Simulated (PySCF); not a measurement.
# Run report: AlClOF (charge +1), single-point calculation

- system: AlClOF, charge +1
- method: M06-L/6-311+G**, RKS (PySCF 2.14.0)

The run did not end well. The geometry is that of the parent species in another charge or spin state. The geometry comes from this level: PBE0-D4/def2-TZVP.

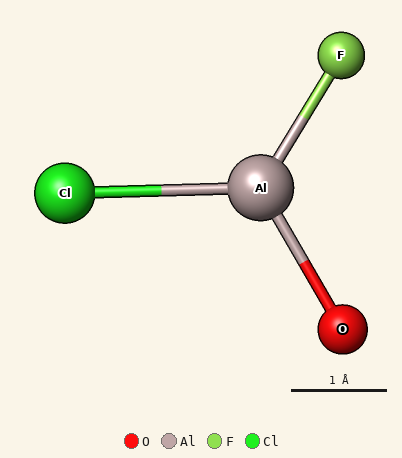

Fig. 1: The input geometry (ball-and-stick view, seen on its broad side). Sticks mark near contacts. Bond lengths as drawn: Al–Cl 2.06 Å, Al–F 1.63 Å and Al–O 1.72 Å.

What the run reported:

```tsv
quantity	value
outcome	stopped at the time limit
basis functions	104
hardware	1 thread of Arm Neoverse V1, 112 GiB of memory available, shared host
wall time	3.8 min
peak memory	0.76 GiB
```

The run was cut off by its time limit, so the output is incomplete.

The input (calc.py):
```python
from pyscf import gto, dft

molecule = gto.Mole()
molecule.atom = 'mol.xyz'
molecule.max_memory = 1860
molecule.charge = 1
molecule.basis = '6-311+g**'
molecule.spin = 0
molecule.verbose = 3
molecule.build()

myscf = dft.RKS(molecule, xc='m06-l')
myscf.conv_tol = 1e-10
myscf.grids.level = 5
myscf.kernel()
if not myscf.converged:
    myscf = myscf.newton().run(myscf.mo_coeff, myscf.mo_occ)

e_final = myscf.e_tot
print(f'total energy: {e_final:.8f} hartree')
```

File mol.xyz:
```
4
AlClFO
O      0.993300     0.591700     1.294800
Al     0.061900    -0.095200     0.016700
F      0.278100    -1.671200    -0.348900
Cl    -1.277700     1.114400    -0.982900
```

Launched with:
```bash
OMP_NUM_THREADS=1 python calc.py
```

The program's output:
```
[file] SyntaxWarning: invalid escape sequence '\W'
  S = {(paw_set(r)[0], bool(re.search(r"spin_orbit\W+true|paw_fr", str((r.get("files") or {}).get("input") or "")) or re.search("(?i)spin.orbit\W+(value\W+)?(true|yes)|value\W+spin-orbit", json.dumps(r.get("inputs"), default=str)))) for r in records}
SCF not converged.
SCF energy = -877.310172487431
```
